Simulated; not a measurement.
GeH$_{2}$I$_{2}$ (SMILES [I][GeH2][I])

Input file:

```
crystal:
  periodic: [false, false, false]
  atoms:
    - {symbol: I, position_ang: [-2.218099, 0.557874, 0.592115]}
    - {symbol: Ge, position_ang: [0.066983, -0.046679, -0.234855]}
    - {symbol: I, position_ang: [1.661643, -0.264256, 1.683655]}
    - {symbol: H, position_ang: [0.561796, 1.082831, -1.142883]}
    - {symbol: H, position_ang: [-0.022325, -1.403470, -0.939331]}
basis:
  gaussian: {orbitals: def2-TZVPP}
hamiltonian: {xc: pbe0, dispersion: d4}
output: {orbitals: {seedname: orbitals}}
```

Launched as:

```sh
dft run in.yaml --threads 4 --pin off --events-out ev --progress --plain --max-ram 10444MiB
```

Geometry: PBE0-D4/def2-TZVP; core potentials replace the inner electrons of I.

All numbers below come from RKS PBE0-D4/def2-TZVPP.

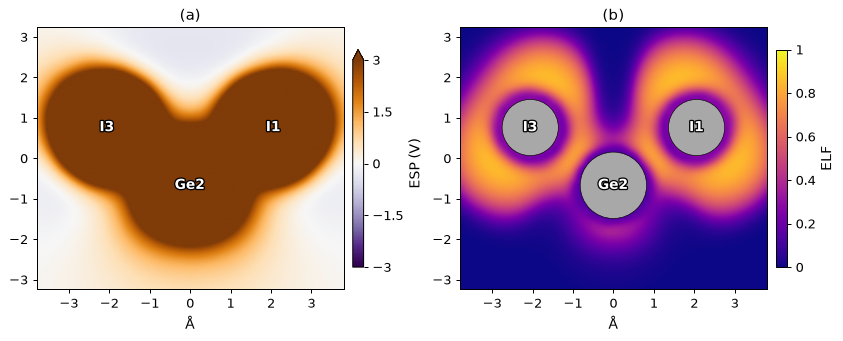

Figure 1. (a) molecular electrostatic potential; (b) electron localisation function on the plane of atoms I1, Ge2 and I3. Grey discs cover the atomic cores in the ELF map.

**What do the fields say about this system?**

- The plane passes through I and Ge nuclei.
- Ge–I (2.50 Å): the ELF peaks at about 0.75 in the valence shell of I, 1.3 Å from its nucleus, and is about 0.75 at the midpoint.
- The ELF also peaks beside I3 and I1, away from the bonds: lone-pair regions.
- In this plane, outside the dense part of the molecule, the potential is most negative (−0.4 V) near I1 and I3.

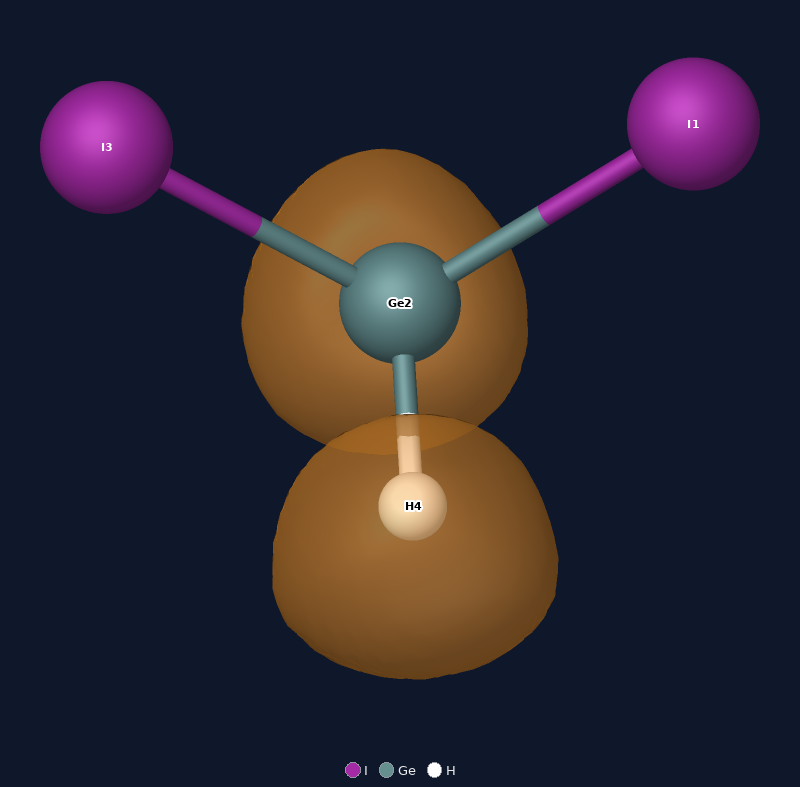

Figure 2. Isosurface of the ELF at 0.9 (orange), seen at a tilt. Core shells and regions of very low density are left out.

**Describe the localisation domains.**

The ELF exceeds this value in two regions around hydrogen nuclei. Profiles from the grid: Ge–H (1.53 Å): the ELF climbs to about 1 towards the hydrogen.

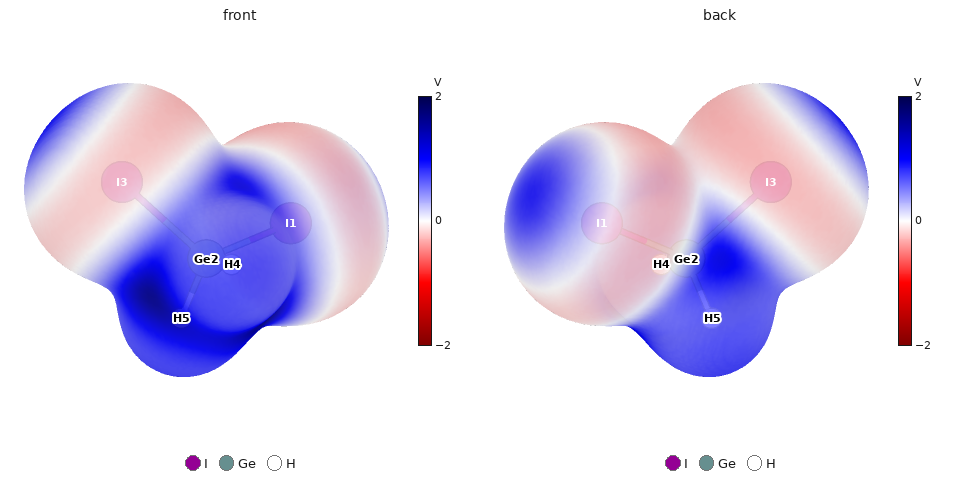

Figure 3. The electrostatic potential painted on the density surface at 0.002 e/bohr³, seen from the front and from behind; red is negative and blue positive.

**Describe the electrostatic potential map.**

The most negative region (about −0.3 V) lies over I1 and I3, the most positive (about +1.6 V) over Ge2. I1 shows a σ-hole: about +0.9 V at the tip opposite its bond, against about −0.2 V on its flanks. I3 shows a σ-hole: about +0.9 V at the tip opposite its bond, against about −0.2 V on its flanks.

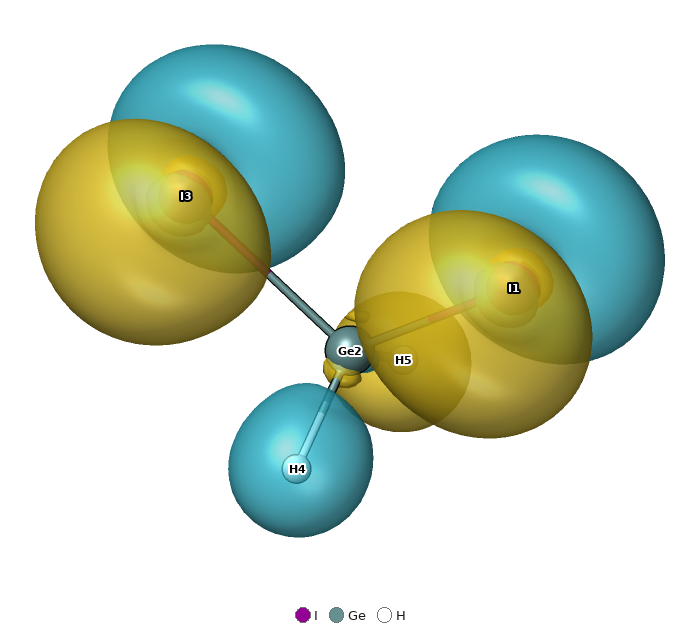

Figure 4. The HOMO−1 at ±0.08 Å⁻³ᐟ² (yellow and cyan are the two phases), seen at a tilt.

**Describe this orbital and give its energy.**

Its weight (Hirshfeld) is mainly on I1 (about 45 %), I3 (about 45 %) and Ge2 (about 5 %); largely a combination of lone pairs on I1 and I3. Its energy is −7.82 eV.

Time and hardware: the PBE0-D4/def2-TZVPP single point behind this (5 atoms in its input) needed 13 s of wall time on 4 threads of AMD EPYC. The host was shared, and the program was a development build.
